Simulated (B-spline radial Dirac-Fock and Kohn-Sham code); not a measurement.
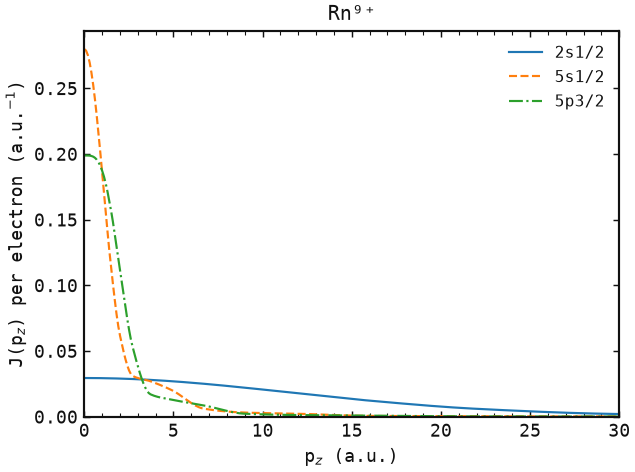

Compton profiles of the subshells 2s1/2, 5s1/2 and 5p3/2, per electron. System: Rn⁹⁺ in the configuration [Xe] 4f14 5d9. Computed with a B-spline radial atomic code: the impulse approximation on Dirac–Fock orbitals (average of configuration). Open shells are averaged over j.

> Which of the subshells shown has the highest J(0), and what does that say?

5s1/2, J(0) = 0.280 a.u.⁻¹. J(0) is half the mean of 1/p, so of those shown it has the most weight at low momentum.

> Which of them has the largest mean momentum?

2s1/2, ⟨p⟩ = 35.0 a.u.
